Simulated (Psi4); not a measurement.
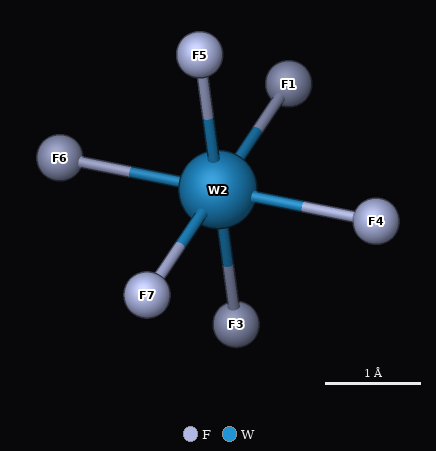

**Figure 1.** The input geometry (ball-and-stick view, seen at a tilt; atoms are numbered from 1 in the order of the input). Sticks mark near contacts.

## Geometry relaxation of WF6 (part 1 of 3)

WF6, SMILES [F][W]([F])([F])([F])([F])[F], computed with PBE/def2-SVP, RKS, dispersion D3(BJ) (Psi4 1.11).

The run did not end well. The geometry comes from this level: PBE0-D4/def2-TZVP.

## Input (f6w.inp)
```
memory 1600 mb

molecule m {
  0 1
  F     -1.052560    -0.121830    -1.496370
  W      0.000030     0.000000    -0.000010
  F     -1.440140    -0.427080     1.051380
  F      0.416270    -1.779440    -0.149230
  F      1.442130     0.426350    -1.049020
  F     -0.420310     1.778520     0.148430
  F      1.054590     0.123460     1.494820
  units angstrom
}

set globals {
  basis def2-SVP
  geom_maxiter 60
}

e, wfn = optimize('pbe-d3bj', return_wfn=True)
print_variables()
```

Command:
```bash
psi4 -n 1 f6w.inp f6w.out
```

## The program's output
```
Psi4 1.11 release

gradient() will perform analytic gradient computation.

   => Loading Basis Set <=

    Name: DEF2-SVP
    Role: ORBITAL
    Keyword: BASIS

    !!!  WARNING: ECP capability is in beta. Please check occupations closely.  !!!

   => PBE-D3(BJ): Empirical Dispersion <=

        s6 =       1.000000
        s8 =       0.787500
        a1 =       0.428900
        a2 =       4.440700

         ---------------------------------------------------------
                                   SCF
                              RKS Reference
                        1 Threads,   1525 MiB Core
         ---------------------------------------------------------

  ==> Geometry <==

    Molecular point group: c1
    Full point group: C1

    Geometry (in Angstrom), charge = 0, multiplicity = 1:

       Center              X                  Y                   Z               Mass
    ------------   -----------------  -----------------  -----------------  -----------------
         F           -1.052577246884    -0.121828724688    -1.496364463591    18.998403162730
         W            0.000012753116     0.000001275312    -0.000004463591   183.950930920000
         F           -1.440157246884    -0.427078724688     1.051385536409    18.998403162730
         F            0.416252753116    -1.779438724688    -0.149224463591    18.998403162730
         F            1.442112753116     0.426351275312    -1.049014463591    18.998403162730
         F           -0.420327246884     1.778521275312     0.148435536409    18.998403162730
         F            1.054572753116     0.123461275312     1.494825536409    18.998403162730

  Running in c1 symmetry.

  Rotational constants: A =      0.06598  B =      0.06598  C =      0.06598 [cm^-1]
  Rotational constants: A =   1978.16575  B =   1978.14426  C =   1978.12296 [MHz]
  Nuclear repulsion =  451.617854170937392

  Charge       = 0
  Multiplicity = 1
  Electrons    = 68
  Nalpha       = 34
  Nbeta        = 34

  ==> Algorithm <==

  SCF Algorithm Type is DF.
  DIIS enabled.
  MOM disabled.
  Fractional occupation disabled.
  Guess Type is SAD.
  Energy threshold   = 1.00e-08
  Density threshold  = 1.00e-08
  Integral threshold = 1.00e-12

  ==> Primary Basis <==

  Basis Set: DEF2-SVP
    Blend: DEF2-SVP
    Number of shells: 48
    Number of basis functions: 116
    Number of Cartesian functions: 127
    Spherical Harmonics?: true
    Max angular momentum: 3

  Core potential: DEF2-SVP
    Number of shells: 4
    Number of ECP primitives: 10
    Number of ECP core electrons: 60
    Max angular momentum: 3

  ==> DFT Potential <==

   => LibXC <=

    Version 7.1.2

   => Composite Functional: PBE-D3BJ2B <=

    PBE GGA Exchange-Correlation Functional

    Deriv               =              1
    GGA                 =           TRUE
    Meta                =          FALSE

    Exchange Hybrid     =          FALSE
    MP2 Hybrid          =          FALSE

   => Exchange Functionals <=

    1.0000     XC_GGA_X_PBE

   => Correlation Functionals <=

    1.0000     XC_GGA_C_PBE

   => LibXC Density Thresholds  <==

    XC_GGA_C_PBE:  1.00E-12
    XC_GGA_X_PBE:  1.00E-15

   => Molecular Quadrature <=

    Radial Scheme          =       TREUTLER
    Pruning Scheme         =           NONE
    Nuclear Scheme         =       TREUTLER

    Blocking Scheme        =         OCTREE
    BS radius alpha        =              1
    Pruning alpha          =              1
    Radial Points          =             75
    Spherical Points       =            302
    Total Points           =         152593
    Total Blocks           =           1226
    Max Points             =            256
    Max Functions          =            111
    Weights Tolerance      =       1.00E-15

   => Loading Basis Set <=

    Name: (DEF2-SVP AUX)
    Role: JKFIT
    Keyword: DF_BASIS_SCF

  ==> Integral Setup <==

  DFHelper Memory: AOs need 0.074 GiB; user supplied 0.767 GiB.
  SCF_SUBTYPE=INCORE selected. In-core MEM_DF algorithm will be used.
  Using in-core AOs.

  ==> MemDFJK: Density-Fitted J/K Matrices <==

    J tasked:                   Yes
    K tasked:                    No
    wK tasked:                   No
    Memory [MiB]:               785
    Algorithm:                 Core
    Schwarz Cutoff:           1E-12
    Mask sparsity (%):       3.7158
    Fitting Condition:        1E-10

   => Auxiliary Basis Set <=

  Basis Set: (DEF2-SVP AUX)
    Blend: DEF2-UNIVERSAL-JKFIT
    Number of shells: 195
    Number of basis functions: 689
    Number of Cartesian functions: 899
    Spherical Harmonics?: true
    Max angular momentum: 6

  Cached 100.0% of DFT collocation blocks in 0.351 [GiB].

  Minimum eigenvalue in the overlap matrix is 8.7945328014E-03.
  Reciprocal condition number of the overlap matrix is 2.1895930229E-03.
    Using symmetric orthogonalization.

  ==> Pre-Iterations <==

  SCF Guess: Superposition of Atomic Densities via on-the-fly atomic UHF (no occupation information).

   -------------------------
    Irrep   Nso     Nmo
   -------------------------
     A        116     116
   -------------------------
    Total     116     116
   -------------------------

  ==> Iterations <==

                           Total Energy        Delta E     RMS |[F,P]|

   @DF-RKS iter SAD:  -664.65790859256833   -6.64658e+02   0.00000e+00
   @DF-RKS iter   1:  -664.83292486092330   -1.75016e-01   1.10134e-02 DIIS/ADIIS
   @DF-RKS iter   2:  -658.20620220994272    6.62672e+00   3.67776e-02 DIIS/ADIIS
   @DF-RKS iter   3:  -665.30419077386955   -7.09799e+00   6.21356e-03 DIIS/ADIIS
   @DF-RKS iter   4:  -665.40088785408159   -9.66971e-02   3.92058e-03 DIIS/ADIIS
   @DF-RKS iter   5:  -665.47447299546741   -7.35851e-02   6.82443e-04 DIIS/ADIIS
   @DF-RKS iter   6:  -665.47693684678120   -2.46385e-03   2.09902e-04 DIIS/ADIIS
   @DF-RKS iter   7:  -665.47693864249698   -1.79572e-06   2.03955e-04 DIIS/ADIIS
   @DF-RKS iter   8:  -665.47714301584392   -2.04373e-04   1.53722e-05 DIIS
   @DF-RKS iter   9:  -665.47714430575286   -1.28991e-06   1.95264e-06 DIIS
   @DF-RKS iter  10:  -665.47714431198006   -6.22720e-09   1.66635e-06 DIIS
   @DF-RKS iter  11:  -665.47714432583223   -1.38522e-08   1.80759e-07 DIIS
   @DF-RKS iter  12:  -665.47714432601981   -1.87583e-10   7.56407e-09 DIIS
  Energy and wave function converged.

  ==> Post-Iterations <==

   Electrons on quadrature grid:
      Ntotal   =   67.9999164511 ; deviation = -8.355e-05

    Orbital Energies [Eh]
    ---------------------

    Doubly Occupied:

       1A    -24.315412     2A    -24.315227     3A    -24.315213
       4A    -24.315045     5A    -24.315030     6A    -24.315021
       7A     -3.050491     8A     -1.741325     9A     -1.741325
      10A     -1.741323    11A     -1.118941    12A     -1.112556
      13A     -1.112554    14A     -1.075119    15A     -1.075115
      16A     -1.075113    17A     -0.524054    18A     -0.524053
      19A     -0.502329    20A     -0.502327    21A     -0.502321
      22A     -0.486736    23A     -0.428178    24A     -0.428177
      25A     -0.428166    26A     -0.411824    27A     -0.411821
      28A     -0.411820    29A     -0.410144    30A     -0.410130
      31A     -0.410127    32A     -0.386958    33A     -0.386945
      34A     -0.386940

    Virtual:

      35A     -0.186167    36A     -0.186166    37A     -0.186163
      38A     -0.001417    39A      0.018845    40A      0.018848
      41A      0.044062    42A      0.044068    43A      0.044070
      44A      0.220605    45A      0.255783    46A      0.255793
      47A      0.255801    48A      0.284540    49A      0.284547
      50A      0.559346    51A      0.559351    52A      0.559355
      53A      0.781513    54A      0.801965    55A      0.801970
      56A      0.801982    57A      1.057232    58A      1.092367
      59A      1.092378    60A      1.092387    61A      1.159203
      62A      1.159222    63A      1.159224    64A      1.196001
      65A      1.196019    66A      1.196035    67A      1.238410
      68A      1.248549    69A      1.248552    70A      1.248562
      71A      1.262181    72A      1.262185    73A      1.320249
      74A      1.320257    75A      1.320267    76A      1.416214
      77A      1.416241    78A      1.416243    79A      1.646287
      80A      1.646305    81A      1.826136    82A      1.826144
      83A      1.826152    84A      2.257777    85A      2.867837
      86A      2.867840    87A      2.867851    88A      2.900496
      89A      2.900509    90A      2.900515    91A      2.900792
      92A      2.900943    93A      2.901237    94A      2.905758
      95A      2.905824    96A      2.905975    97A      2.954266
      98A      2.975180    99A      2.975201   100A      2.990757
     101A      2.990787   102A      2.990850   103A      3.065077
     104A      3.065127   105A      3.145367   106A      3.145386
     107A      3.145400   108A      3.163670   109A      3.163678
     110A      3.163689   111A      3.264632   112A      4.075360
     113A      4.075380   114A      4.075438   115A     67.802090
     116A    575.790191

    Final Occupation by Irrep:
              A
    DOCC [    34 ]
    NA   [    34 ]
    NB   [    34 ]

  @DF-RKS Final Energy:  -665.47714432601981

   => Energetics <=

    Nuclear Repulsion Energy =            451.6178541709373917
    One-Electron Energy =               -1847.1478362716552510
    Two-Electron Energy =                 799.8638479225876381
    DFT Exchange-Correlation Energy =     -69.8062702702119680
    Empirical Dispersion Energy =          -0.0047398776776297
    VV10 Nonlocal Energy =                  0.0000000000000000
    Total Energy =                       -665.4771443260198112

Computation Completed

Properties will be evaluated at   0.000000,   0.000000,   0.000000 [a0]

Properties computed using the SCF density matrix

 Multipole Moments:

 ------------------------------------------------------------------------------------
     Multipole            Electronic (a.u.)      Nuclear  (a.u.)        Total (a.u.)
 ------------------------------------------------------------------------------------

 L = 1.  Multiply by 2.5417464519 to convert [e a0] to [Debye]
 Dipole X            :          0.0019047           -0.0017627            0.0001420
 Dipole Y            :          0.0002318           -0.0001763            0.0000556
 Dipole Z            :         -0.0006640            0.0006169           -0.0000470
 Magnitude           :                                                    0.0001596

 ------------------------------------------------------------------------------------

	total time  =         11 seconds =       0.18 minutes

         ------------------------------------------------------------
                                   SCF GRAD
         ------------------------------------------------------------

  ==> Geometry <==

    Molecular point group: c1
    Full point group: C1

    Geometry (in Angstrom), charge = 0, multiplicity = 1:

       Center              X                  Y                   Z               Mass
    ------------   -----------------  -----------------  -----------------  -----------------
         F           -1.052577246884    -0.121828724688    -1.496364463591    18.998403162730
         W            0.000012753116     0.000001275312    -0.000004463591   183.950930920000
         F           -1.440157246884    -0.427078724688     1.051385536409    18.998403162730
         F            0.416252753116    -1.779438724688    -0.149224463591    18.998403162730
         F            1.442112753116     0.426351275312    -1.049014463591    18.998403162730
         F           -0.420327246884     1.778521275312     0.148435536409    18.998403162730
         F            1.054572753116     0.123461275312     1.494825536409    18.998403162730

  Nuclear repulsion =  451.617854170937392

  ==> Basis Set <==

  Basis Set: DEF2-SVP
    Blend: DEF2-SVP
    Number of shells: 48
    Number of basis functions: 116
    Number of Cartesian functions: 127
    Spherical Harmonics?: true
    Max angular momentum: 3

  Core potential: DEF2-SVP
    Number of shells: 4
    Number of ECP primitives: 10
    Number of ECP core electrons: 60
    Max angular momentum: 3

  ==> DFJKGrad: Density-Fitted SCF Gradients <==

    Gradient:                    1
    J tasked:                  Yes
    K tasked:                   No
    wK tasked:                  No
    Integrals threads:           1
    Memory [MiB]:             1144
    Schwarz Cutoff:          1E-12
    Fitting Condition:       1E-10

   => Auxiliary Basis Set <=

  Basis Set: (DEF2-SVP AUX)
    Blend: DEF2-UNIVERSAL-JKFIT
    Number of shells: 195
    Number of basis functions: 689
    Number of Cartesian functions: 899
    Spherical Harmonics?: true
    Max angular momentum: 6

   => Molecular Quadrature <=

    Radial Scheme          =       TREUTLER
    Pruning Scheme         =           NONE
    Nuclear Scheme         =       TREUTLER

    Blocking Scheme        =         OCTREE
    BS radius alpha        =              1
    Pruning alpha          =              1
    Radial Points          =             75
    Spherical Points       =            302
    Total Points           =         152593
    Total Blocks           =           1226
    Max Points             =            256
    Max Functions          =            111
    Weights Tolerance      =       1.00E-15

  -Total Gradient:
     Atom            X                  Y                   Z
    ------   -----------------  -----------------  -----------------
       1        0.012700894210     0.001658745610     0.017685564124
       2        0.000014138687     0.000015248805    -0.000003548382
       3        0.016958747112     0.005122655410    -0.012640519149
       4       -0.004882013805     0.021097367462     0.001716571945
       5       -0.016957236920    -0.005127804162     0.012677036919
       6        0.004830471484    -0.021108115299    -0.001723990467
       7       -0.012681280323    -0.001647564509    -0.017702272412

	total time  =          5 seconds =       0.08 minutes

    			-----------------------------------------
```

Time and hardware: the Psi4 run behind this (7 atoms in its input) lasted 8.2 min of wall time on one thread of AMD EPYC 7R43 (Zen 3). The host was shared, so the time is rough.
